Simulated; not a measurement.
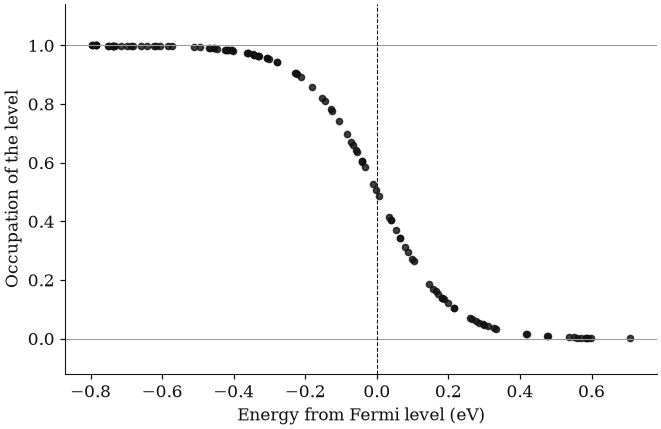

Occupations of the one-electron levels of the k mesh against their energy, from a run on CsPdSe₃, space group I4/mmm (No. 139), 10 atoms in the cell, with the program.

Q: Name the smearing function and its width.

A: Fermi-Dirac smearing with a width of 0.1 eV. The occupations stay between 0 and 1 and have long exponential tails; the slope at the Fermi level is 1/(4 × width).

Run time: the run behind this (10 atoms in its input) took 23 s of wall time on one thread of Arm Neoverse V2. The host was shared with other jobs. The program was a development build.
